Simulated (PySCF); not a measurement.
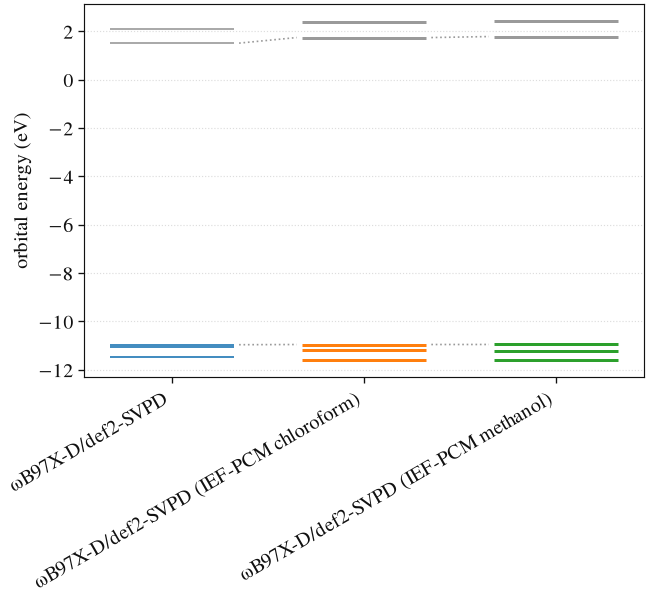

Frontier orbital energies of C₃H₈O₃S, SMILES CCCS(=O)(=O)O at one geometry, PySCF, at a PBE0-D3(BJ)/def2-SVP geometry (no frequency check). Empty levels are grey, levels within 0.1 eV stand side by side; all columns show the same few orbitals around the gap. Dotted lines join the HOMOs and the LUMOs.

Question: Compare the HOMO-LUMO separations.

Answer: The separation grows from 12.48 eV (ωB97X-D/def2-SVPD) to 12.74 eV (ωB97X-D/def2-SVPD (IEF-PCM methanol)).

| level | HOMO (eV) | LUMO (eV) | separation (eV) |
| --- | --- | --- | --- |
| ωB97X-D/def2-SVPD | −10.97 | 1.50 | 12.48 |
| ωB97X-D/def2-SVPD (IEF-PCM chloroform) | −10.96 | 1.74 | 12.70 |
| ωB97X-D/def2-SVPD (IEF-PCM methanol) | −10.96 | 1.78 | 12.74 |

Limits of at least one run: empty levels above zero depend strongly on the basis; one conformer of a flexible molecule.

Cost: 3 timed runs behind this (TDDFT wB97X-D/def2-SVPD; inputs of 15 atoms) took 94 s to 1.8 min of wall time each, on one thread of AMD EPYC. The hosts were shared, so the times are rough.
